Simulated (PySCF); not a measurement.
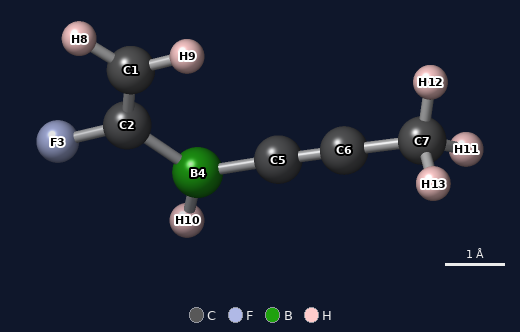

Fig. 1: The structure as given in the input (ball-and-stick view, seen at a tilt; atoms are numbered from 1 in the order of the input). Bond lengths as drawn: B–C 1.51 to 1.55 Å, B–H 1.21 Å, C–C 1.22 to 1.45 Å, C–F 1.34 Å and C–H 1.09 to 1.10 Å.

# What a change does: NMR shielding calculation on C5H6BF

System: C5H6BF.
Method of run A: GIAO PBE0/STO-3G NMR shielding, non-relativistic, gas phase (PySCF 2.14.0).

The geometry comes from this level: PBE0-D3(BJ)/def2-SVP. Text and figures count atoms from 1; the logs count them from 0 in places.

## Input, run A
```
{"job": {"kind": "nmr", "xc": "PBE0", "basis": "STO-3G", "pop": true}, "charge": 0, "multiplicity": 1}
C     -2.303552     0.661627    -0.555604
C     -2.205395    -0.579783    -0.056471
F     -3.330111    -1.292747     0.116836
B     -0.876833    -1.279162     0.344308
C      0.447540    -0.570726     0.203930
C      1.531816    -0.013403     0.107531
C      2.818280     0.645145     0.007947
H     -3.270542     1.097922    -0.821187
H     -1.395699     1.248855    -0.699879
H     -0.917167    -2.406834     0.776235
H      3.615514    -0.070915    -0.245485
H      2.809709     1.442590    -0.751162
H      3.080385     1.104837     0.974597
```

The first line tells a small driver script what to run in PySCF; the rest is the geometry in Å.

Launched with:
```bash
OMP_NUM_THREADS=1 python <driver script> task.json out
```

Hardware: 1 CPU thread, shared host.

## Output (run A)
```
coarse grid: 11328 points
cycle   1  E = -314.2659707916  dE =  8.585e-01  |g| = 3.843e-01  |ddm| = 4.846e+00
cycle   2  E = -314.2151910146  dE =  5.078e-02  |g| = 6.035e-01  |ddm| = 1.236e+00
cycle   3  E = -314.3163885800  dE = -1.012e-01  |g| = 1.491e-01  |ddm| = 7.588e-01
cycle   4  E = -314.3223807694  dE = -5.992e-03  |g| = 4.714e-02  |ddm| = 2.025e-01
cycle   5  E = -314.3230345513  dE = -6.538e-04  |g| = 6.239e-03  |ddm| = 5.514e-02
cycle   6  E = -314.3230464894  dE = -1.194e-05  |g| = 2.230e-03  |ddm| = 1.158e-02
cycle   7  E = -314.3230480340  dE = -1.545e-06  |g| = 1.121e-03  |ddm| = 4.443e-03
final grid: 111088 points
cycle   8  E = -314.2953330832  dE = -6.144e-06  |g| = 4.047e-03  |ddm| = 1.317e-02
cycle   9  E = -314.2953267022  dE =  6.381e-06  |g| = 6.008e-03  |ddm| = 1.356e-02
cycle  10  E = -314.2953382469  dE = -1.154e-05  |g| = 1.310e-03  |ddm| = 8.793e-03
cycle  11  E = -314.2953387195  dE = -4.726e-07  |g| = 2.879e-04  |ddm| = 1.538e-03
cycle  12  E = -314.2953387418  dE = -2.233e-08  |g| = 1.223e-04  |ddm| = 4.583e-04
cycle  13  E = -314.2953387462  dE = -4.431e-09  |g| = 2.163e-05  |ddm| = 1.343e-04
cycle  14  E = -314.2953387464  dE = -1.473e-10  |g| = 6.700e-06  |ddm| = 3.112e-05
converged SCF energy = -314.2953387464

GIAO shielding tensors (ppm)
atom      isotropic    diamagn.    paramagn.     s11        s22        s33       span
  0 C      125.330     254.648    -129.318     35.109    129.575    211.305    176.196
  1 C       93.769     257.421    -163.652     30.965     84.323    166.020    135.055
  2 F      303.281     450.399    -147.118    188.701    215.214    505.929    317.228
  3 B       73.777     198.156    -124.379     27.754     40.841    152.737    124.983
  4 C      154.579     266.881    -112.303     90.501     99.783    273.454    182.953
  5 C      119.710     267.093    -147.382     86.706    105.961    166.464     79.757
  6 C      218.300     244.060     -25.760    212.411    212.447    230.041     17.630
  7 H       26.913      29.511      -2.598     24.678     25.764     30.298      5.620
  8 H       26.565      34.219      -7.653     24.848     24.935     29.913      5.065
  9 H       26.509      30.572      -4.063     24.511     26.569     28.447      3.936
 10 H       30.761      28.065       2.696     26.115     27.957     38.211     12.095
 11 H       30.810      29.846       0.964     26.083     28.232     38.114     12.032
 12 H       30.766      28.907       1.859     26.411     27.878     38.008     11.597
```

Run B used a changed input.

## The two runs side by side

```tsv
quantity	run A	run B
outcome	converged	converged
total energy (hartree)	−314.295339	−318.311159
HOMO (eV)	−4.76	−7.39
LUMO (eV)	0.32	−2.13
dipole moment (D)	2.11	3.73
shielding of C1 (ppm)	125.3	78.2
shielding of C2 (ppm)	93.8	24.4
shielding of F3 (ppm)	303.3	280.8
shielding of B4 (ppm)	73.8	63.6
shielding of C5 (ppm)	154.6	110.1
shielding of C6 (ppm)	119.7	68.0
shielding of C7 (ppm)	218.3	191.3
SCF iterations	14	14
basis functions	41	75
wall time (shared host)	3.5 s	6.7 s
```

What was changed in the input?

The change (lines with − go, lines with + come):
```diff
-"basis": "STO-3G"
+"basis": "6-31G"
```

The total energy of run B is 2520.0 kcal/mol lower, which measures the change of settings and not a stability. The HOMO goes from −4.76 to −7.39 eV. The LUMO goes from 0.32 to −2.13 eV. The dipole moment goes from 2.11 to 3.73 D. Of all shieldings, the largest change is that of C2, by −69.3 ppm. The number of SCF iterations is the same. The basis functions go from 41 to 75.

## Output (run B)
```
coarse grid: 11328 points
cycle   1  E = -318.2964402652  dE =  8.110e-01  |g| = 4.981e-01  |ddm| = 3.596e+00
cycle   2  E = -318.2555808215  dE =  4.086e-02  |g| = 6.928e-01  |ddm| = 1.117e+00
cycle   3  E = -318.3478375376  dE = -9.226e-02  |g| = 1.383e-01  |ddm| = 6.678e-01
cycle   4  E = -318.3520890286  dE = -4.251e-03  |g| = 5.925e-02  |ddm| = 1.823e-01
cycle   5  E = -318.3529641286  dE = -8.751e-04  |g| = 1.457e-02  |ddm| = 6.861e-02
cycle   6  E = -318.3530196404  dE = -5.551e-05  |g| = 2.035e-03  |ddm| = 1.590e-02
cycle   7  E = -318.3530208201  dE = -1.180e-06  |g| = 6.917e-04  |ddm| = 2.815e-03
final grid: 111088 points
cycle   8  E = -318.3111464480  dE = -1.690e-05  |g| = 7.076e-03  |ddm| = 2.182e-02
cycle   9  E = -318.3111411115  dE =  5.337e-06  |g| = 9.149e-03  |ddm| = 1.451e-02
cycle  10  E = -318.3111584569  dE = -1.735e-05  |g| = 1.577e-03  |ddm| = 8.539e-03
cycle  11  E = -318.3111590095  dE = -5.526e-07  |g| = 5.238e-04  |ddm| = 1.809e-03
cycle  12  E = -318.3111590774  dE = -6.796e-08  |g| = 8.926e-05  |ddm| = 5.255e-04
cycle  13  E = -318.3111590788  dE = -1.405e-09  |g| = 4.267e-05  |ddm| = 1.196e-04
cycle  14  E = -318.3111590793  dE = -4.470e-10  |g| = 1.511e-05  |ddm| = 5.103e-05
converged SCF energy = -318.3111590793

GIAO shielding tensors (ppm)
atom      isotropic    diamagn.    paramagn.     s11        s22        s33       span
  0 C       78.243     260.785    -182.542    -18.183     83.284    169.628    187.810
  1 C       24.432     252.813    -228.380    -78.162     51.097    100.362    178.523
  2 F      280.812     468.332    -187.520    160.162    273.614    408.661    248.499
  3 B       63.607     199.269    -135.662     19.124     42.554    129.143    110.019
  4 C      110.133     266.628    -156.495     24.141     35.703    270.556    246.415
  5 C       68.028     267.417    -199.389      8.537     30.386    165.160    156.623
  6 C      191.261     248.236     -56.975    184.036    185.090    204.657     20.622
  7 H       26.689      29.145      -2.456     24.399     26.252     29.416      5.017
  8 H       26.321      34.534      -8.213     24.685     24.838     29.441      4.756
  9 H       25.884      29.522      -3.637     23.988     26.357     27.308      3.320
 10 H       30.302      27.485       2.817     25.826     28.575     36.505     10.679
 11 H       30.397      28.971       1.427     25.773     28.925     36.495     10.722
 12 H       30.343      28.174       2.168     26.272     28.526     36.231      9.959
```

Hardware for the timed runs behind this: one thread of Arm Neoverse V1. The machines were shared with other jobs.
